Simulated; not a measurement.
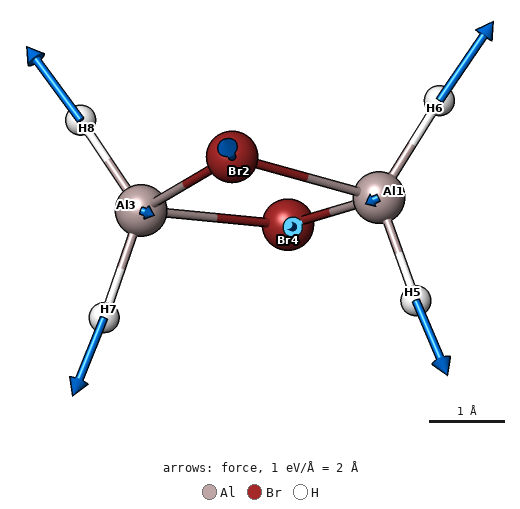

Starting geometry of Al₂H₄Br₂ with the computed forces as blue arrows. The picture is a ball-and-stick view, seen at a tilt.

The start comes from GFN2-xTB.

Method: RKS PBE0-D4/def2-TZVP.

The input:
```yaml
crystal:
  periodic: [false, false, false]
  atoms:
    - {symbol: Al, position_ang: [-0.722990, 1.427580, -0.264850]}
    - {symbol: Br, position_ang: [1.266630, 0.824420, 0.992550]}
    - {symbol: Al, position_ang: [0.727840, -1.426620, 0.254720]}
    - {symbol: Br, position_ang: [-1.438580, -0.856030, -0.684890]}
    - {symbol: H, position_ang: [-0.243830, 1.998180, -1.608490]}
    - {symbol: H, position_ang: [-1.717360, 2.038630, 0.727300]}
    - {symbol: H, position_ang: [1.657600, -1.741480, -0.927150]}
    - {symbol: H, position_ang: [0.470690, -2.264660, 1.510820]}
basis:
  gaussian: {orbitals: def2-TZVP}
hamiltonian: {xc: pbe0, dispersion: d4}
relax: {f_tol: 0.005, max_steps: 150}
```

Launched with:
```bash
dft run in.yaml --threads 4 --pin off --events-out ev --progress --plain --max-ram 10444MiB
```

> What follows when this structure is relaxed?

It isn't relaxed: the largest force vector, on H atoms, is 0.65 eV/Å. The final displacements have little in common with the starting forces (cosine between the two patterns 0.19). The largest moves after the best rigid fit, 0.27 Å, are those of H5 and H7. By element the largest moves are H 0.27 Å, Br 0.18 Å, Al 0.07 Å. Among the contacts that change: Al1–H6 1.532 → 1.574 Å, Al1–H5 1.536 → 1.574 Å, Al1–Br2 2.430 → 2.464 Å. Among the angles between lasting bonds that change: Al1–Br4–Al3 83.8° → 86.7°, Br2–Al1–Br4 95.6° → 93.3°. Over 15 accepted moves (17 points after the start) the energy falls by 1.77 kcal/mol. Largest force component: 0.52 eV/Å at the start, 0.0027 eV/Å at the end. The line search rejected the trial steps at points 10, 12 of the run, counted from 0. The forces were under the threshold at step 3 (counted from 0), but the run went on from there.

The PBE0-D4/def2-TZVP relaxation behind this (8 atoms in its input) took 70 s of wall time on 4 threads of Arm Neoverse V2. The host was shared, and the program was a development build.
